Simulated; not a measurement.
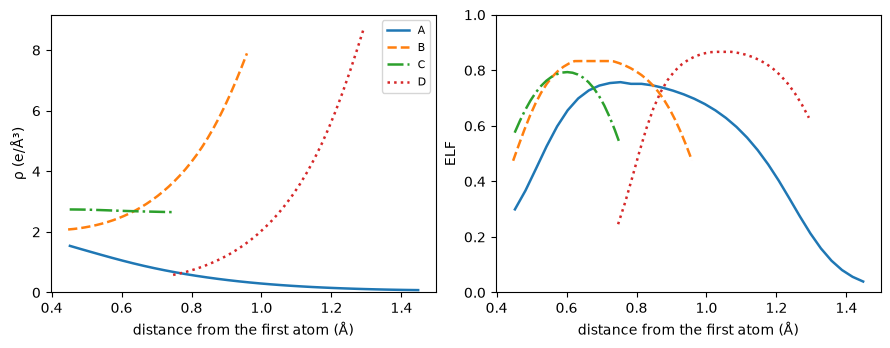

*C2HF2Li. Electron density and ELF along straight lines between neighbouring atoms. The curves leave out the atomic cores.*

Geometry: PBE0-D3(BJ)/pcseg-1.

Method: isolated molecule in a Gaussian basis; Kohn-Sham density functional theory, functional PBE0.

```yaml
atoms:
  - { symbol: C, position_ang: [-0.4676, -0.7293, 1.2349] }
  - { symbol: C, position_ang: [0.3497, -0.3369, 0.4416] }
  - { symbol: F, position_ang: [1.0558, 0.3622, -2.1026] }
  - { symbol: F, position_ang: [-1.3129, -1.1436, 2.0992] }
  - { symbol: Li, position_ang: [-0.4568, -0.1336, -1.8236] }
  - { symbol: H, position_ang: [1.0199, 0.0146, -0.3622] }
```

Which curve belongs to which contact (C–C, C–F, C–Li and Li–F)? The first atom named is at distance zero.

Answer. Curve A: C–Li (2.41 Å): ρ at the midpoint is about 0.15 e/Å³; the ELF peaks at about 0.75 in the valence shell of C, 0.8 Å from its nucleus, and is about 0.40 at the midpoint. Curve B: C–F (1.28 Å): the density is about 2.7 e/Å³ at the midpoint; the ELF peaks at about 0.85 between the atoms, as expected for a polar covalent bond. Curve C: C–C (1.20 Å): the density is about 2.7 e/Å³ at the midpoint; the ELF peaks at about 0.80 between the atoms: a short, multiple covalent bond. Curve D: Li–F (1.62 Å): ρ is about 0.76 e/Å³ halfway; the ELF peaks at about 0.85 in the valence shell of F, 0.6 Å from its nucleus, and falls to about 0.25 next to Li (a closed-shell, largely ionic contact).

Cost: the run behind this (6 atoms in its input) took 14 s of wall time on one thread of AMD EPYC (Zen 3). The command was `dft run input.yaml --threads 1 --pin off --max-ram 2610MiB --events-out events.jsonl --progress --plain --runs-dir runs`. The host was shared with other jobs. The program was a development build.
